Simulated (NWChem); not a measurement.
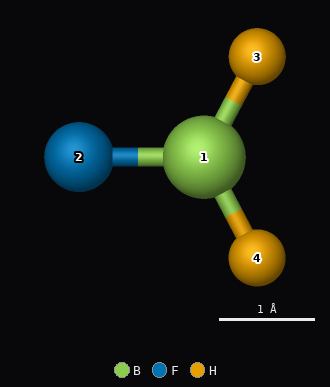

**Figure 1.** The structure as given in the input (ball-and-stick view, seen on its broad side; atoms are numbered from 1 in the order of the input).

**Single-point calculation, with input and output: BH2F (part 1 of 2)**

The run: single-point calculation of BH2F, SMILES BF. Method and program: B3LYP/jun-cc-pV(D+d)Z, RKS, dispersion D3(0) (NWChem 7.3.0).

### Input file
```
start geom
memory total 2200 mb

geometry units angstrom noautosym nocenter noautoz
  B    -0.041200    0.011050   -0.025730
  F     1.047300   -0.281650    0.654980
  H    -1.026400   -0.634050    0.191280
  H     0.020300    0.904650   -0.820520
  bqO     -1.989500    -2.856750    -0.239070
  bqSi    -0.695950    -3.588530     0.429390
  bqF      0.282140    -4.158490    -0.695850
  bqH     -2.661320    -3.392930    -0.662010
  bqH      0.026100    -2.547730     1.183400
  bqH     -1.092600    -4.754370     1.253330
end

basis spherical bse
  B library "jun-cc-pV(D+d)Z"
  F library "jun-cc-pV(D+d)Z"
  H library "jun-cc-pV(D+d)Z"
  bqO library O "jun-cc-pV(D+d)Z"
  bqSi library Si "jun-cc-pV(D+d)Z"
  bqF library F "jun-cc-pV(D+d)Z"
  bqH library H "jun-cc-pV(D+d)Z"
end

dft
  xc b3lyp
  mult 1
  disp vdw 3
  grid fine
  convergence energy 1e-08
  maxiter 100
  mulliken
  noprint "final vectors analysis"
end

task dft energy
```

Run on 1 thread of Intel Xeon (Sapphire Rapids), 16 GiB of memory available, shared host.

Command:
```bash
nwchem geom.nw > geom.out
```

### Output
```
Northwest Computational Chemistry Package (NWChem) 7.3.0
             --------------------------------------------------------

           Job information
           ---------------

    nwchem branch   = 7.3.0
    use scalapack   = T
    input           = geom.nw
    prefix          = geom.
    data base       = ./geom.db
    status          = startup
    nproc           =        1

           Memory information
           ------------------

    heap     =     72089596 doubles =      550.0 Mbytes
    stack    =     72089601 doubles =      550.0 Mbytes
    global   =    144179200 doubles =     1100.0 Mbytes (distinct from heap & stack)
    total    =    288358397 doubles =     2200.0 Mbytes
    verify   = yes
    hardfail = no

           Directory information
           ---------------------

  0 permanent = .
  0 scratch   = .

                                NWChem Input Module
                                -------------------

 Scaling coordinates for geometry "geometry" by  1.889725989
 (inverse scale =  0.529177249)

                             Geometry "geometry" -> ""
                             -------------------------

 Output coordinates in angstroms (scale by  1.889725989 to convert to a.u.)

  No.       Tag          Charge          X              Y              Z
 ---- ---------------- ---------- -------------- -------------- --------------
    1 B                    5.0000    -0.04120000     0.01105000    -0.02573000
    2 F                    9.0000     1.04730000    -0.28165000     0.65498000
    3 H                    1.0000    -1.02640000    -0.63405000     0.19128000
    4 H                    1.0000     0.02030000     0.90465000    -0.82052000
    5 bqO                  0.0000    -1.98950000    -2.85675000    -0.23907000
    6 bqSi                 0.0000    -0.69595000    -3.58853000     0.42939000
    7 bqF                  0.0000     0.28214000    -4.15849000    -0.69585000
    8 bqH                  0.0000    -2.66132000    -3.39293000    -0.66201000
    9 bqH                  0.0000     0.02610000    -2.54773000     1.18340000
   10 bqH                  0.0000    -1.09260000    -4.75437000     1.25333000

      Atomic Mass
      -----------

      B                 11.009310
      F                 18.998400
      H                  1.007825

 Effective nuclear repulsion energy (a.u.)      27.1756983401

            Nuclear Dipole moment (a.u.)
            ----------------------------
        X                 Y               Z
 ---------------- ---------------- ----------------
    15.5214533798    -4.1744047088     9.7073901225

            XYZ format geometry
            -------------------
    10
 geometry
 B                    -0.04120000     0.01105000    -0.02573000
 F                     1.04730000    -0.28165000     0.65498000
 H                    -1.02640000    -0.63405000     0.19128000
 H                     0.02030000     0.90465000    -0.82052000
 bqO                  -1.98950000    -2.85675000    -0.23907000
 bqSi                 -0.69595000    -3.58853000     0.42939000
 bqF                   0.28214000    -4.15849000    -0.69585000
 bqH                  -2.66132000    -3.39293000    -0.66201000
 bqH                   0.02610000    -2.54773000     1.18340000
 bqH                  -1.09260000    -4.75437000     1.25333000

 ==============================================================================
                                internuclear distances
 ------------------------------------------------------------------------------
       center one      |      center two      | atomic units |  angstroms
 ------------------------------------------------------------------------------
    2 F                |   1 B                |     2.48833  |     1.31677
    3 H                |   1 B                |     2.26284  |     1.19744
    4 H                |   1 B                |     2.26294  |     1.19750
    5 bqO              |   3 H                |     4.64932  |     2.46032
    6 bqSi             |   5 bqO              |     3.07951  |     1.62960
    7 bqF              |   5 bqO              |     5.02238  |     2.65773
    7 bqF              |   6 bqSi             |     3.01628  |     1.59615
    8 bqH              |   5 bqO              |     1.81030  |     0.95797
    8 bqH              |   6 bqSi             |     4.26429  |     2.25657
    8 bqH              |   7 bqF              |     5.74775  |     3.04158
    9 bqH              |   1 B                |     5.34959  |     2.83088
    9 bqH              |   2 F                |     4.80199  |     2.54110
    9 bqH              |   3 H                |     4.53307  |     2.39880
    9 bqH              |   5 bqO              |     4.69838  |     2.48627
    9 bqH              |   6 bqSi             |     2.78576  |     1.47416
    9 bqH              |   7 bqF              |     4.70222  |     2.48831
    9 bqH              |   8 bqH              |     6.36423  |     3.36781
   10 bqH              |   5 bqO              |     4.86679  |     2.57539
   10 bqH              |   6 bqSi             |     2.79998  |     1.48169
   10 bqH              |   7 bqF              |     4.64592  |     2.45851
   10 bqH              |   8 bqH              |     5.33925  |     2.82541
   10 bqH              |   9 bqH              |     4.67708  |     2.47500
 ------------------------------------------------------------------------------
                         number of included internuclear distances:         22
 ==============================================================================

 ==============================================================================
                                 internuclear angles
 ------------------------------------------------------------------------------
        center 1       |       center 2       |       center 3       |  degrees
 ------------------------------------------------------------------------------
    2 F                |   1 B                |   3 H                |   117.82
    2 F                |   1 B                |   4 H                |   117.81
    1 B                |   2 F                |   9 bqH              |    88.48
    3 H                |   1 B                |   4 H                |   124.37
    1 B                |   3 H                |   9 bqH              |    98.26
    4 H                |   1 B                |   9 bqH              |   163.09
    1 B                |   2 F                |   9 bqH              |    88.48
    1 B                |   3 H                |   5 bqO              |   140.99
    1 B                |   3 H                |   9 bqH              |    98.26
    5 bqO              |   3 H                |   9 bqH              |    61.54
    3 H                |   5 bqO              |   6 bqSi             |    91.33
    3 H                |   5 bqO              |   7 bqF              |    97.93
    3 H                |   5 bqO              |   8 bqH              |   149.03
    5 bqO              |   3 H                |   9 bqH              |    61.54
    3 H                |   5 bqO              |  10 bqH              |   115.34
    5 bqO              |   6 bqSi             |   7 bqF              |   110.95
    6 bqSi             |   5 bqO              |   8 bqH              |   119.11
    5 bqO              |   6 bqSi             |   9 bqH              |   106.35
    5 bqO              |   6 bqSi             |  10 bqH              |   111.65
    7 bqF              |   5 bqO              |   8 bqH              |   104.44
    5 bqO              |   9 bqH              |   7 bqF              |    64.59
    5 bqO              |  10 bqH              |   7 bqF              |    63.69
    8 bqH              |   5 bqO              |   9 bqH              |   152.96
    8 bqH              |   5 bqO              |  10 bqH              |    95.03
    5 bqO              |   9 bqH              |  10 bqH              |    62.54
    5 bqO              |   6 bqSi             |   7 bqF              |   110.95
    6 bqSi             |   5 bqO              |   8 bqH              |   119.11
    5 bqO              |   6 bqSi             |   9 bqH              |   106.35
    5 bqO              |   6 bqSi             |  10 bqH              |   111.65
    7 bqF              |   6 bqSi             |   8 bqH              |   102.93
    7 bqF              |   6 bqSi             |   9 bqH              |   108.21
    7 bqF              |   6 bqSi             |  10 bqH              |   105.97
    8 bqH              |   6 bqSi             |   9 bqH              |   127.79
    8 bqH              |   6 bqSi             |  10 bqH              |    95.97
    9 bqH              |   6 bqSi             |  10 bqH              |   113.72
    7 bqF              |   6 bqSi             |   5 bqO              |   110.95
    7 bqF              |   5 bqO              |   8 bqH              |   104.44
    7 bqF              |   9 bqH              |   5 bqO              |    64.59
    7 bqF              |  10 bqH              |   5 bqO              |    63.69
    7 bqF              |   6 bqSi             |   8 bqH              |   102.93
    7 bqF              |   6 bqSi             |   9 bqH              |   108.21
    7 bqF              |   6 bqSi             |  10 bqH              |   105.97
    8 bqH              |   7 bqF              |   9 bqH              |    74.28
    7 bqF              |  10 bqH              |   8 bqH              |    69.89
    7 bqF              |  10 bqH              |   9 bqH              |    60.58
    8 bqH              |   5 bqO              |   6 bqSi             |   119.11
    8 bqH              |   5 bqO              |   7 bqF              |   104.44
    8 bqH              |   5 bqO              |   9 bqH              |   152.96
    8 bqH              |   5 bqO              |  10 bqH              |    95.03
    8 bqH              |   6 bqSi             |   7 bqF              |   102.93
    8 bqH              |   6 bqSi             |   9 bqH              |   127.79
    8 bqH              |   6 bqSi             |  10 bqH              |    95.97
    8 bqH              |   7 bqF              |   9 bqH              |    74.28
    8 bqH              |  10 bqH              |   7 bqF              |    69.89
    8 bqH              |  10 bqH              |   9 bqH              |    78.59
    9 bqH              |   2 F                |   1 B                |    88.48
    9 bqH              |   3 H                |   1 B                |    98.26
    1 B                |   9 bqH              |   5 bqO              |    81.30
    1 B                |   9 bqH              |   6 bqSi             |   114.08
    1 B                |   9 bqH              |   7 bqF              |   105.37
    1 B                |   9 bqH              |   8 bqH              |    88.50
    1 B                |   9 bqH              |  10 bqH              |   143.82
    2 F                |   9 bqH              |   3 H                |    51.60
    2 F                |   9 bqH              |   5 bqO              |   108.52
    2 F                |   9 bqH              |   6 bqSi             |   136.06
    2 F                |   9 bqH              |   7 bqF              |   112.26
    2 F                |   9 bqH              |   8 bqH              |   115.50
    2 F                |   9 bqH              |  10 bqH              |   169.30
    9 bqH              |   3 H                |   5 bqO              |    61.54
    3 H                |   9 bqH              |   6 bqSi             |    97.86
    3 H                |   9 bqH              |   7 bqF              |   104.43
    3 H                |   9 bqH              |   8 bqH              |    67.88
    3 H                |   9 bqH              |  10 bqH              |   121.64
    9 bqH              |   6 bqSi             |   5 bqO              |   106.35
    5 bqO              |   9 bqH              |   7 bqF              |    64.59
    9 bqH              |   5 bqO              |   8 bqH              |   152.96
    5 bqO              |   9 bqH              |  10 bqH              |    62.54
    9 bqH              |   6 bqSi             |   7 bqF              |   108.21
    9 bqH              |   6 bqSi             |   8 bqH              |   127.79
```

Run time: the NWChem run behind this (4 atoms in its input) needed 33 s of wall time on one thread of Intel Xeon Platinum 8488C (Sapphire Rapids). The machine was shared with other jobs, which can slow a run.
